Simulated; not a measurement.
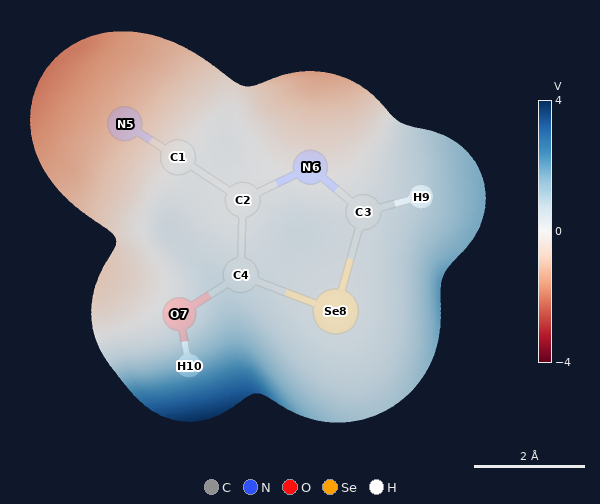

Figure 1: C₄H₂N₂OSe (SMILES N#Cc1nc[se]c1O). The electrostatic potential painted on the density surface at 0.002 e/bohr³, seen across its widest extent; the colour scale runs from red (negative) to blue (positive).

Geometry: PBE0-D3(BJ)/def2-SVP.

Computed with isolated molecule in a Gaussian basis; Kohn-Sham density functional theory, functional PBE0.

Input file:

```
crystal:
  periodic: [false, false, false]
  atoms:
    - {symbol: C, position_ang: [-1.379401, 0.238220, -0.193766]}
    - {symbol: C, position_ang: [-0.364236, 1.239306, -0.201184]}
    - {symbol: C, position_ang: [1.504305, 2.161874, 0.574989]}
    - {symbol: C, position_ang: [-0.371948, 2.285342, -1.105781]}
    - {symbol: "N", position_ang: [-2.213802, -0.566724, -0.203144]}
    - {symbol: N, position_ang: [0.668932, 1.200589, 0.699189]}
    - {symbol: O, position_ang: [-1.304707, 2.455910, -2.034883]}
    - {symbol: Se, position_ang: [1.109786, 3.389542, -0.810041]}
    - {symbol: H, position_ang: [2.390717, 2.302832, 1.197759]}
    - {symbol: H, position_ang: [-1.141305, 3.238609, -2.571186]}
basis:
  gaussian:
    orbitals: def2-SVPD
magnetization:
  spin_polarized: false
hamiltonian:
  xc: {name: PBE0}
output: {forces: true, orbitals: {seedname: orbitals}}
```

Command:

```sh
dft run input.yaml --threads 4 --pin off --max-ram 7830MiB --events-out events.jsonl --progress --plain --runs-dir runs
```

### Where is the surface potential most negative and most positive?

The most negative region (about −2.0 V) lies over N5, the most positive (about +3.8 V) over H10. N5 is a likely acceptor of a hydrogen bond.

### What dipole moment does the calculation give?

Its dipole moment is 6.99 D.

The run behind this (10 atoms in its input) took 5.7 s (wall time) on 4 threads of Arm Neoverse V1. The host was shared, so the time is rough. The program was a development build.
